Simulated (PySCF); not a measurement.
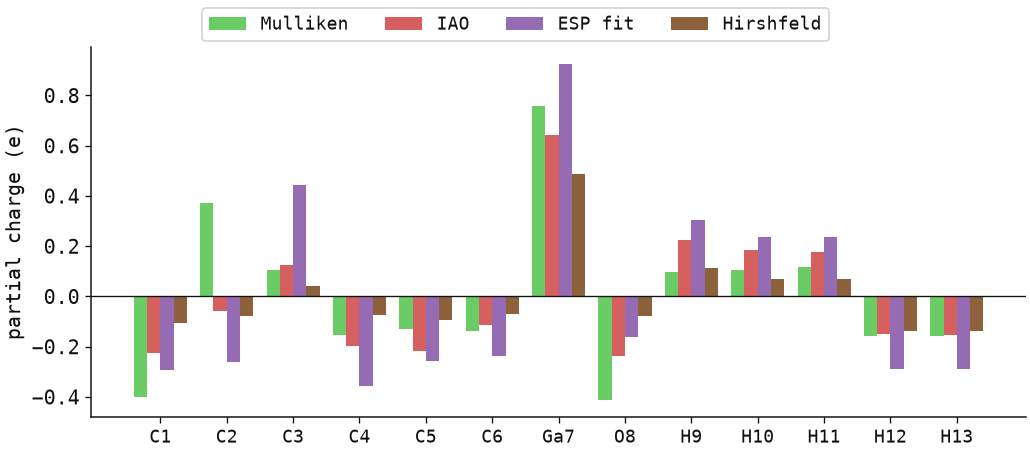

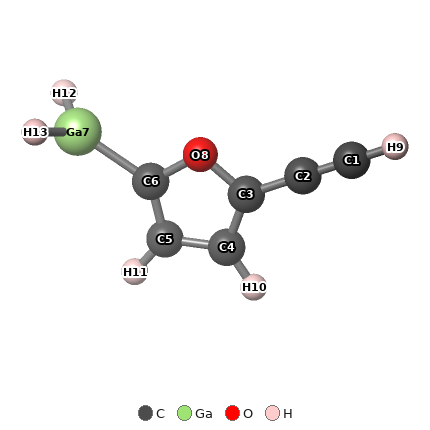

Atomic charges of C₆H₅GaO, SMILES C#Cc1cc[c]([GaH2])o1, singlet by 4 schemes, PBE0/pcSseg-1 (IEF-PCM methanol), PySCF, at a PBE0-D3(BJ)/def2-SVP geometry (no frequency check).

### Which scheme gives the smallest charges overall?

Hirshfeld: mean absolute charge Hirshfeld 0.12, IAO 0.21, Mulliken 0.24, ESP fit 0.33 e.

### On which atom do the schemes disagree most?

On C2: Mulliken 0.37, IAO −0.06, ESP fit −0.26, Hirshfeld −0.08 e.

Cost: the PBE0/pcSseg-1 NMR shielding run behind this (13 atoms in its input) took 72 s of wall time on one thread (processor not recorded).
